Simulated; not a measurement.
In doubt: masses and optical values from hybrid runs of this build are listed as unsure (in some of the runs), which bears on the screening that GW takes from such a start.

System: Ga6As5P (zincblende [001] superlattice).

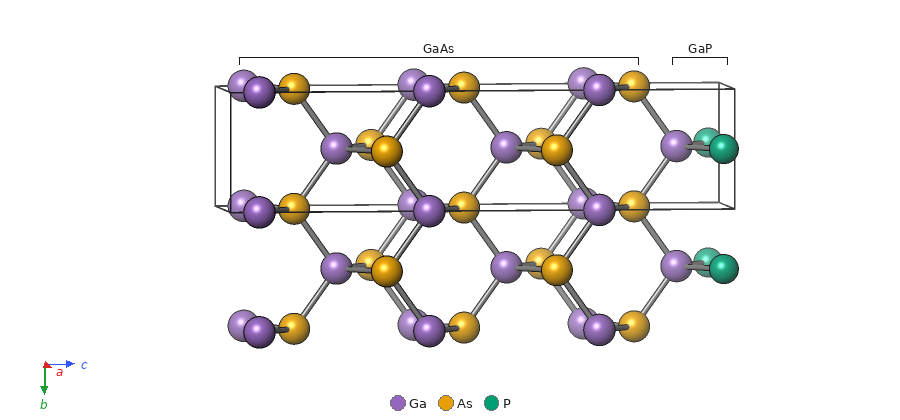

The structure (gallium purple, arsenic orange, phosphorus teal). 1×2×1 cells are drawn. Some periodic images of atoms are drawn too.

The cell holds 12 atoms: 6 Ga, 5 As and 1 P. Its edges and angles: a = 3.979 Å, b = 3.979 Å, c = 16.830 Å, α = 90.0°, β = 90.0°, γ = 90.0°. It derives from GaAs. Regions: GaAs, 10 atoms (5 Ga and 5 As); GaP, 2 atoms (1 Ga and 1 P). The structure's axis is c.

```xyz
12
Lattice="3.9793 0.0000 0.0000 0.0000 3.9793 0.0000 0.0000 0.0000 16.8298" Properties=species:S:1:pos:R:3 pbc="T T T"
Ga    0.0000    0.0000    0.6593
As    1.9896    0.0000    2.0782
Ga    1.9896    1.9896    3.4957
As    0.0000    1.9896    4.9157
Ga    0.0000    0.0000    6.3355
As    1.9896    0.0000    7.7554
Ga    1.9896    1.9896    9.1753
As    0.0000    1.9896   10.5952
Ga    0.0000    0.0000   12.0152
As    1.9896    0.0000   13.4326
Ga    1.9896    1.9896   14.8515
P     0.0000    1.9896   16.1703
```

The structure was relaxed with PBEsol. The runs that relaxed it are not among those shown.

Gaps computed with an electronic-structure code without a self-energy: HSE06 1.60 eV.

**Question.** What gap should G0W0 on HSE06 give (4×4×2 mesh, 516 empty bands, screening to 90 eV, PAW set soft_1 files)?

About 1.95 eV: on its mesh the run moves the gap from 1.60 eV by +0.34 eV. Bands and cutoff are finite, so the gap is not at the basis limit. The miss can reach some tenths of an eV and take either sign; the mesh is an error of its own. The 4×4×2 mesh is coarse for this cell (its supercell is 16 Å along the shortest edge). The RPA ε∞ on it, from the HSE06 start, is 9.93 and 12.09; such meshes misread the long-range screening, most where the gap is narrow. The many-body steps are scalar-relativistic: spin-orbit coupling is not in them.

Wall times of the underlying runs (HSE06, Ga6As5P, 12 atoms, k-mesh 4×4×2, cutoff 420 eV), all on 1 × NVIDIA H100 80GB HBM3 (shared by up to 6 runs) with 2 threads of AMD EPYC 7R13 (Zen 3), shared host:

| run | empty bands | screening cutoff | frequencies | wall time |
| --- | --- | --- | --- | --- |
| SCF and bands | – | – | – | 60 s |
| G0W0 | 516 | 90 eV | contour deformation | 2 min |

[Paths, hosts, dates, memory and timing lines, banners, echoed tables and standing remarks are left out of the program output.]

[Logs are printed without paths, hosts, clocks, repeated set-up lines and the standing remarks that a program may print on its own settings, such as how far it seeks lower states.]

[Runs of the session that timed out or met a known fault of the program may be left out.]

[Cells called generated may have been cut or substituted from an entry of the Crystallography Open Database or the Materials Project.]

[Hosts, paths, dates, database ids (printed as entryN), source tags and the programs' standing remarks are cut or masked in the printed files.]
